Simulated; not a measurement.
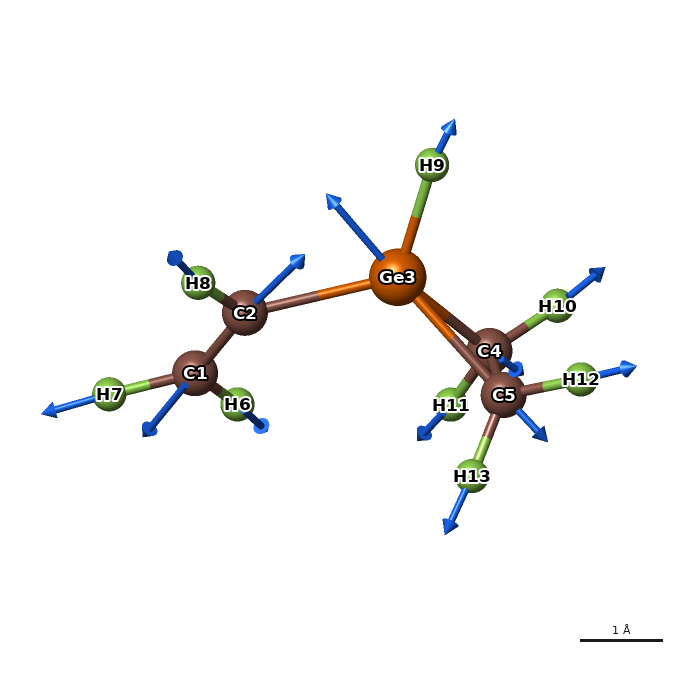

Arrows show the forces on the atoms, 3 Å of arrow for 1 eV/Å; forces under a tenth of the largest aren't drawn. Level of theory: PBE-D4/def2-TZVPP.

Which bond do the forces act along most?

Answer. C1–C2, now 1.328 Å: the forces push its atoms apart, so a first step downhill lengthens it.

List the force components in the frame of the picture (x right, y up, z towards the viewer), in eV/Å.

```csv
atom,Fx,Fy,Fz
C1,−0.17,−0.21,−0.25
C2,0.20,0.19,0.23
Ge3,−0.23,0.27,0.13
C4,0.09,−0.07,−0.11
C5,0.12,−0.13,0.01
H6,0.10,−0.09,−0.19
H7,−0.22,−0.06,0.01
H8,−0.09,0.10,0.19
H9,0.07,0.14,0.06
H10,0.15,0.12,−0.09
H11,−0.11,−0.12,−0.15
H12,0.18,0.04,0.12
H13,−0.09,−0.19,0.06
```

Timing: the PBE-D4/def2-TZVPP single point behind this (13 atoms in its input) needed 2.2 s of wall time on one NVIDIA H100 GPU, with 2 threads of AMD EPYC 7R13. The host and GPU were shared, and the program was a development build.
